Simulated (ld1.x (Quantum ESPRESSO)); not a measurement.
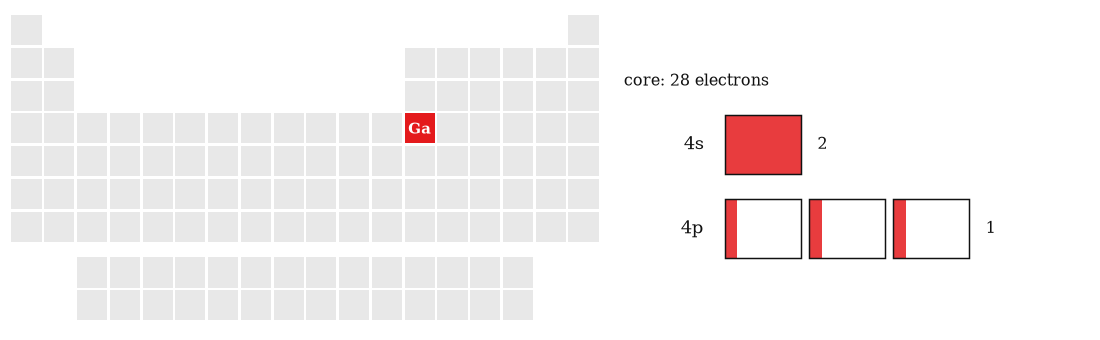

Left, the place of gallium in the periodic table; right, the valence shells of the reference configuration: a box for each of the 2l + 1 orbitals, shaded by the share of the shell that is filled, with the electron count at the right.

Run report: Ga, pseudopotential generation (part 1 of 2)

System: gallium (Ga, Z = 31), core [Ar] 3d10, reference valence 4s2 4p1, valence charge 3.
Method: TM potential, BP86, scalar-relativistic, made with ld1.x (Quantum ESPRESSO) 7.5.

### Input
```
 &input
   title='Ga', zed=31., rel=1, dft='BP', iswitch=3,
   config='[Ar] 3d10 4s2 4p1',
   nld=2, rlderiv=1.90, eminld=-3.0, emaxld=5.0, deld=0.02
 /
 &inputp
   pseudotype=2, tm=.true., lloc=-2, rcloc=1.00,
   nlcc=.true., new_core_ps=.true., rcore=1.10,
   file_pseudopw='Ga.UPF', file_wfcaegen='ae.wfc', file_wfcncgen='nc.wfc', file_beta='beta', file_chi='chi'
 /
2
4S  1  0   2.00   0.00  1.30  1.30  0.0
4P  2  1   1.00   0.00  1.75  1.75  0.0
 &test
   configts(1)='4s2 4p1'
 /
```

### Input of the test run
```
 &input
   title='Ga', zed=31., rel=1, dft='BP', iswitch=2,
   config='[Ar] 3d10 4s2 4p1'
 /
 &test
   file_pseudo='Ga.UPF', nconf=8,
   configts(1)='4s2 4p1',
   configts(2)='4s2 4p0',
   configts(3)='4s1 4p0',
   configts(4)='4s2 4p0.5',
   configts(5)='4s2 4p1.3',
   configts(6)='4s1 4p1',
   configts(7)='4s1 4p2',
   configts(8)='4s0 4p3'
 /
```

Run as:
```bash
ld1.x < Ga.in > Ga.out
```

### Log
```
     Program LD1 v.7.5
     --------------------------- All-electron run ----------------------------

     Ga
     scalar relativistic calculation

     atomic number is 31.00
     dft =BP   lsd =0 sic =0 latt =0  beta=0.20 tr2=1.0E-14
     Exchange-correlation= BP
                           (   1   1   1   1   0   0   0)
     mesh =1205 r(mesh) = 101.09016 a.u. xmin = -7.00 dx = 0.01250
     1 Ry =  13.60569312 eV, c = 137.03599908

     n l     nl                  e(Ry)          e(Ha)          e(eV)
     1 0     1S 1( 2.00)      -752.1160      -376.0580    -10233.0595
     2 0     2S 1( 2.00)       -92.8147       -46.4073     -1262.8082
     2 1     2P 1( 6.00)       -80.7951       -40.3975     -1099.2731
     3 0     3S 1( 2.00)       -10.8930        -5.4465      -148.2073
     3 1     3P 1( 6.00)        -7.2727        -3.6364       -98.9508
     3 2     3D 1(10.00)        -1.4169        -0.7084       -19.2777
     4 0     4S 1( 2.00)        -0.6695        -0.3347        -9.1089
     4 1     4P 1( 1.00)        -0.1997        -0.0998        -2.7167

     final scf error:  9.9E-15 reached in  27 iterations

     Etot =   -3889.015825 Ry,   -1944.507912 Ha,  -52912.755864 eV

     Ekin =    3955.091062 Ry,    1977.545531 Ha,   53811.755258 eV
     Encl =   -9370.629643 Ry,   -4685.314822 Ha, -127493.911297 eV
     Eh   =    1678.615429 Ry,     839.307714 Ha,   22838.726393 eV
     Exc  =    -152.092672 Ry,     -76.046336 Ha,   -2069.326218 eV

     normalization and overlap integrals

     s(1S/1S) =  1.000000  <r> =   0.0486  <r2> =    0.0032  r(max) =   0.0319
     s(2S/2S) =  1.000000  <r> =   0.2178  <r2> =    0.0560  r(max) =   0.1833
     s(2P/2P) =  1.000000  <r> =   0.1907  <r2> =    0.0446  r(max) =   0.1464
     s(3S/3S) =  1.000000  <r> =   0.6517  <r2> =    0.4906  r(max) =   0.5647
     s(3P/3P) =  1.000000  <r> =   0.6791  <r2> =    0.5442  r(max) =   0.5647
     s(3D/3D) =  1.000000  <r> =   0.8108  <r2> =    0.8637  r(max) =   0.5305
     s(4S/4S) =  1.000000  <r> =   2.3403  <r2> =    6.3778  r(max) =   1.8984
     s(4P/4P) =  1.000000  <r> =   3.3818  <r2> =   13.7844  r(max) =   2.5307

     ------------------------ End of All-electron run ------------------------

     --------------------- Generating NC pseudopotential ---------------------

      Generating local potential from pseudized AE potential:
      Matching radius rcloc =   1.0000
      Enforcing V''(0)=0 (lloc=-2)

      Local pseudo, rcloc= 0.991 Estimated cut-off energy=    32.24 Ry

      Computing core charge for nlcc:

       r > 1.11 : true rho core
      Core charge pseudized with two Bessel functions
      Integrated core pseudo-charge :  15.86

      Wfc   4S  rcut= 1.305  Using Troullier-Martins method

      Wfc   4P  rcut= 1.761  Using Troullier-Martins method

     ------------------- End of pseudopotential generation -------------------

     --------------------------- All-electron run ----------------------------

     Ga
     scalar relativistic calculation

     atomic number is 31.00
     dft =BP   lsd =0 sic =0 latt =0  beta=0.20 tr2=1.0E-14
     Exchange-correlation= BP
                           (   1   1   1   1   0   0   0)
     mesh =1205 r(mesh) = 101.09016 a.u. xmin = -7.00 dx = 0.01250
     1 Ry =  13.60569312 eV, c = 137.03599908

     n l     nl                  e(Ry)          e(Ha)          e(eV)
     1 0     1S 1( 2.00)      -752.1160      -376.0580    -10233.0595
     2 0     2S 1( 2.00)       -92.8147       -46.4073     -1262.8082
     2 1     2P 1( 6.00)       -80.7951       -40.3975     -1099.2731
     3 0     3S 1( 2.00)       -10.8930        -5.4465      -148.2073
     3 1     3P 1( 6.00)        -7.2727        -3.6364       -98.9508
     3 2     3D 1(10.00)        -1.4169        -0.7084       -19.2777
     4 0     4S 1( 2.00)        -0.6695        -0.3347        -9.1089
     4 1     4P 1( 1.00)        -0.1997        -0.0998        -2.7167

     final scf error:  9.9E-15 reached in  27 iterations

     Etot =   -3889.015825 Ry,   -1944.507912 Ha,  -52912.755864 eV

     Ekin =    3955.091062 Ry,    1977.545531 Ha,   53811.755258 eV
     Encl =   -9370.629643 Ry,   -4685.314822 Ha, -127493.911297 eV
     Eh   =    1678.615429 Ry,     839.307714 Ha,   22838.726393 eV
     Exc  =    -152.092672 Ry,     -76.046336 Ha,   -2069.326218 eV

     normalization and overlap integrals

     s(1S/1S) =  1.000000  <r> =   0.0486  <r2> =    0.0032  r(max) =   0.0319
     s(2S/2S) =  1.000000  <r> =   0.2178  <r2> =    0.0560  r(max) =   0.1833
     s(2P/2P) =  1.000000  <r> =   0.1907  <r2> =    0.0446  r(max) =   0.1464
     s(3S/3S) =  1.000000  <r> =   0.6517  <r2> =    0.4906  r(max) =   0.5647
     s(3P/3P) =  1.000000  <r> =   0.6791  <r2> =    0.5442  r(max) =   0.5647
     s(3D/3D) =  1.000000  <r> =   0.8108  <r2> =    0.8637  r(max) =   0.5305
     s(4S/4S) =  1.000000  <r> =   2.3403  <r2> =    6.3778  r(max) =   1.8984
     s(4P/4P) =  1.000000  <r> =   3.3818  <r2> =   13.7844  r(max) =   2.5307

     ------------------------ End of All-electron run ------------------------

     Computing logarithmic derivative in   1.91034
     Computing logarithmic derivative in   1.91034
     Computing the partial wave expansion
     R is outside the sphere for l=    0 j= 0.00
     R is outside the sphere for l=    1 j= 0.00

     ---------------------- Testing the pseudopotential ----------------------

     Ga
     scalar relativistic calculation

     atomic number is 31.00   valence charge is  3.00
     dft =BP   lsd =0 sic =0 latt =0  beta=0.20 tr2=1.0E-14
     mesh =1205 r(mesh) = 101.09016 xmin = -7.00 dx = 0.01250

     n l     nl             e AE (Ry)        e PS (Ry)    De AE-PS (Ry)
     1 0     4S   1( 2.00)       -0.66949       -0.66948       -0.00001
     2 1     4P   1( 1.00)       -0.19967       -0.19967       -0.00000

     eps = 9.2E-17  iter =  6

     Etot =   -3889.015825 Ry,   -1944.507912 Ha,  -52912.755864 eV
     Etotps =   -39.783739 Ry,     -19.891870 Ha,    -541.285346 eV

     Ekin =       1.574437 Ry,       0.787218 Ha,      21.421300 eV
     Encl =      -8.693400 Ry,      -4.346700 Ha,    -118.279729 eV
     Ehrt =       3.065513 Ry,       1.532756 Ha,      41.708428 eV
     Ecxc =     -37.289835 Ry,     -18.644918 Ha,    -507.354054 eV
     (Ecc =     -35.429439 Ry,     -17.714720 Ha,    -482.042079 eV)
     Epseu=       1.559546 Ry,       0.779773 Ha,      21.218708 eV

     ---------------------- End of pseudopotential test ----------------------
```

### Output of the test run (extracts)
```
     ---------------------- Testing the pseudopotential ----------------------

     Ga
     scalar relativistic calculation

     atomic number is 31.00   valence charge is  3.00
     dft =BP   lsd =0 sic =0 latt =0  beta=0.20 tr2=1.0E-14
     mesh =1205 r(mesh) = 101.09016 xmin = -7.00 dx = 0.01250

     n l     nl             e AE (Ry)        e PS (Ry)    De AE-PS (Ry)
     1 0     4S   1( 2.00)       -0.66949       -0.66948       -0.00001
     2 1     4P   1( 1.00)       -0.19967       -0.19967       -0.00000

     eps = 7.0E-16  iter =  6

     Etot =   -3889.015825 Ry,   -1944.507912 Ha,  -52912.755864 eV
     Etotps =   -39.783739 Ry,     -19.891870 Ha,    -541.285345 eV

     Ekin =       1.574437 Ry,       0.787218 Ha,      21.421301 eV
     Encl =      -8.693400 Ry,      -4.346700 Ha,    -118.279728 eV
     Ehrt =       3.065513 Ry,       1.532756 Ha,      41.708428 eV
     Ecxc =     -37.289835 Ry,     -18.644918 Ha,    -507.354054 eV
     (Ecc =     -35.429439 Ry,     -17.714720 Ha,    -482.042079 eV)
     Epseu=       1.559546 Ry,       0.779773 Ha,      21.218708 eV

     ---------------------- End of pseudopotential test ----------------------

     ---------------------- Testing the pseudopotential ----------------------

     Ga
     scalar relativistic calculation

     atomic number is 31.00   valence charge is  3.00
     dft =BP   lsd =0 sic =0 latt =0  beta=0.20 tr2=1.0E-14
     mesh =1205 r(mesh) = 101.09016 xmin = -7.00 dx = 0.01250

     n l     nl             e AE (Ry)        e PS (Ry)    De AE-PS (Ry)
     1 0     4S   1( 2.00)       -1.21551       -1.22340        0.00789  !
     2 1     4P   1( 0.00)       -0.67629       -0.68122        0.00493

     eps = 4.5E-16  iter = 10

     Etot =   -3888.587397 Ry,   -1944.293698 Ha,  -52906.926800 eV
     Etotps =   -39.353606 Ry,     -19.676803 Ha,    -535.433091 eV
     dEtot_ae =       0.428428 Ry
     dEtot_ps =       0.430133 Ry,   Delta E=      -0.001704 Ry

     Ekin =       1.167708 Ry,       0.583854 Ha,      15.887475 eV
     Encl =      -6.615662 Ry,      -3.307831 Ha,     -90.010669 eV
     Ehrt =       1.628286 Ry,       0.814143 Ha,      22.153964 eV
     Ecxc =     -36.849928 Ry,     -18.424964 Ha,    -501.368815 eV
     (Ecc =     -35.429439 Ry,     -17.714720 Ha,    -482.042079 eV)
     Epseu=       1.315990 Ry,       0.657995 Ha,      17.904955 eV

     ---------------------- End of pseudopotential test ----------------------

     ---------------------- Testing the pseudopotential ----------------------

     Ga
     scalar relativistic calculation

     atomic number is 31.00   valence charge is  3.00
     dft =BP   lsd =0 sic =0 latt =0  beta=0.20 tr2=1.0E-14
     mesh =1205 r(mesh) = 101.09016 xmin = -7.00 dx = 0.01250

     n l     nl             e AE (Ry)        e PS (Ry)    De AE-PS (Ry)
     1 0     4S   1( 1.00)       -1.92922       -1.95628        0.02706  !
     2 1     4P   1( 0.00)       -1.30994       -1.33436        0.02443  !

     eps = 8.9E-18  iter =  9

     Etot =   -3887.019323 Ry,   -1943.509662 Ha,  -52885.592076 eV
     Etotps =   -37.768147 Ry,     -18.884073 Ha,    -513.861812 eV
     dEtot_ae =       1.996502 Ry
     dEtot_ps =       2.015593 Ry,   Delta E=      -0.019091 Ry

     Ekin =       0.708864 Ry,       0.354432 Ha,       9.644589 eV
     Encl =      -3.414471 Ry,      -1.707235 Ha,     -46.456245 eV
     Ehrt =       0.432774 Ry,       0.216387 Ha,       5.888185 eV
     Ecxc =     -36.132782 Ry,     -18.066391 Ha,    -491.611544 eV
     (Ecc =     -35.429439 Ry,     -17.714720 Ha,    -482.042079 eV)
     Epseu=       0.637469 Ry,       0.318734 Ha,       8.673202 eV

     ---------------------- End of pseudopotential test ----------------------

     ---------------------- Testing the pseudopotential ----------------------

     Ga
     scalar relativistic calculation

     atomic number is 31.00   valence charge is  3.00
     dft =BP   lsd =0 sic =0 latt =0  beta=0.20 tr2=1.0E-14
     mesh =1205 r(mesh) = 101.09016 xmin = -7.00 dx = 0.01250

     n l     nl             e AE (Ry)        e PS (Ry)    De AE-PS (Ry)
     1 0     4S   1( 2.00)       -0.92701       -0.92967        0.00266
     2 1     4P   1( 0.50)       -0.42375       -0.42500        0.00125

     eps = 5.9E-15  iter =  8

     Etot =   -3888.861402 Ry,   -1944.430701 Ha,  -52910.654840 eV
     Etotps =   -39.629060 Ry,     -19.814530 Ha,    -539.180834 eV
     dEtot_ae =       0.154422 Ry
     dEtot_ps =       0.154679 Ry,   Delta E=      -0.000256 Ry

     Ekin =       1.408697 Ry,       0.704348 Ha,      19.166297 eV
     Encl =      -7.744776 Ry,      -3.872388 Ha,    -105.373051 eV
     Ehrt =       2.329895 Ry,       1.164948 Ha,      31.699838 eV
     Ecxc =     -37.088996 Ry,     -18.544498 Ha,    -504.621498 eV
     (Ecc =     -35.429439 Ry,     -17.714720 Ha,    -482.042079 eV)
     Epseu=       1.466120 Ry,       0.733060 Ha,      19.947581 eV

     ---------------------- End of pseudopotential test ----------------------

     ---------------------- Testing the pseudopotential ----------------------

     Ga
     scalar relativistic calculation

     atomic number is 31.00   valence charge is  3.00
     dft =BP   lsd =0 sic =0 latt =0  beta=0.20 tr2=1.0E-14
     mesh =1205 r(mesh) = 101.09016 xmin = -7.00 dx = 0.01250

     n l     nl             e AE (Ry)        e PS (Ry)    De AE-PS (Ry)
     1 0     4S   1( 2.00)       -0.53652       -0.53592       -0.00061
     2 1     4P   1( 1.30)       -0.08464       -0.08454       -0.00010

     eps = 4.0E-15  iter = 12

     Etot =   -3889.058025 Ry,   -1944.529012 Ha,  -52913.330022 eV
     Etotps =   -39.825921 Ry,     -19.912961 Ha,    -541.859265 eV
     dEtot_ae =      -0.042200 Ry
     dEtot_ps =      -0.042182 Ry,   Delta E=      -0.000017 Ry

     Ekin =       1.632702 Ry,       0.816351 Ha,      22.214040 eV
     Encl =      -9.149652 Ry,      -4.574826 Ha,    -124.487360 eV
     Ehrt =       3.489167 Ry,       1.744583 Ha,      47.472532 eV
     Ecxc =     -37.383839 Ry,     -18.691919 Ha,    -508.633040 eV
     (Ecc =     -35.429439 Ry,     -17.714720 Ha,    -482.042079 eV)
     Epseu=       1.585701 Ry,       0.792851 Ha,      21.574563 eV

     ---------------------- End of pseudopotential test ----------------------

     ---------------------- Testing the pseudopotential ----------------------

     Ga
     scalar relativistic calculation

     atomic number is 31.00   valence charge is  3.00
     dft =BP   lsd =0 sic =0 latt =0  beta=0.20 tr2=1.0E-14
     mesh =1205 r(mesh) = 101.09016 xmin = -7.00 dx = 0.01250

     n l     nl             e AE (Ry)        e PS (Ry)    De AE-PS (Ry)
     1 0     4S   1( 1.00)       -1.29570       -1.30601        0.01031  !
     2 1     4P   1( 1.00)       -0.74416       -0.75056        0.00640  !

     eps = 5.1E-15  iter =  7

     Etot =   -3888.042296 Ry,   -1944.021148 Ha,  -52899.510334 eV
     Etotps =   -38.804805 Ry,     -19.402403 Ha,    -527.966269 eV
     dEtot_ae =       0.973528 Ry
     dEtot_ps =       0.978934 Ry,   Delta E=      -0.005406 Ry

     Ekin =       1.364513 Ry,       0.682257 Ha,      18.565147 eV
     Encl =      -5.952241 Ry,      -2.976120 Ha,     -80.984363 eV
     Ehrt =       1.464553 Ry,       0.732276 Ha,      19.926252 eV
     Ecxc =     -36.657758 Ry,     -18.328879 Ha,    -498.754211 eV
     (Ecc =     -35.429439 Ry,     -17.714720 Ha,    -482.042079 eV)
     Epseu=       0.976129 Ry,       0.488064 Ha,      13.280906 eV

     ---------------------- End of pseudopotential test ----------------------
```

(Continued in part 2.) Outcome of the run: generated, with a ghost state.

Time and hardware: the calculation behind this needed 1.2 s of wall time on one thread (processor not recorded).
